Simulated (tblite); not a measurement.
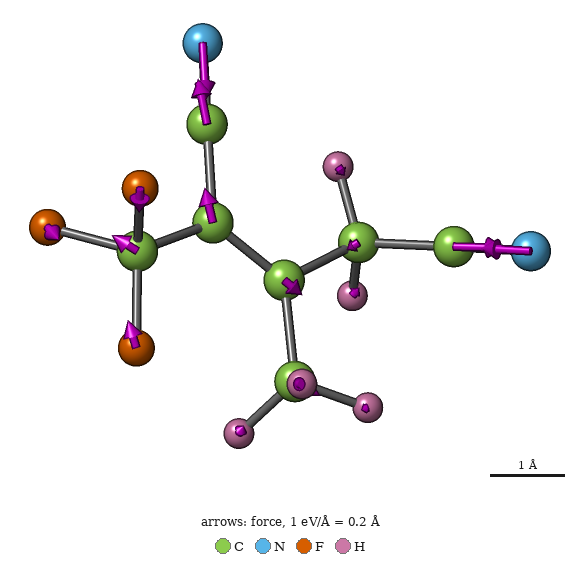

Starting geometry of C7H5F3N2 with the computed forces as purple arrows. A ball-and-stick model, seen at a tilt.

Computed with tblite 0.8.0, GFN2-xTB geometry optimisation, gas phase. 

Q: What follows when this structure is relaxed?

A: It isn't relaxed: the largest force vector, on an N atom, is 4.15 eV/Å. The final displacements have little in common with the starting forces (cosine between the two patterns 0.20). The energy falls by 74.6 kJ/mol in 107 geometry steps. The largest move after the best rigid fit is that of an F atom, 1.06 Å. Largest moves by element: F 1.06 Å, N 0.33 Å, H 0.24 Å, C 0.20 Å. Near-neighbour distances that change, for instance: C–F 1.407 → 1.333 Å, C–C 1.306 → 1.347 Å, C–C 1.473 → 1.509 Å, C–C 1.449 → 1.414 Å. Bond angles that change, for instance: C–C–F 104.3° → 112.8°, F–C–F 112.4° → 106.0°, C–C–H 103.4° → 109.4°. Among other motions, groups turn about C–C by about 50°. The run took 3.1 s on 1 thread of Intel(R) Xeon(R) Processor @ 2.50GHz, with other jobs on the host.
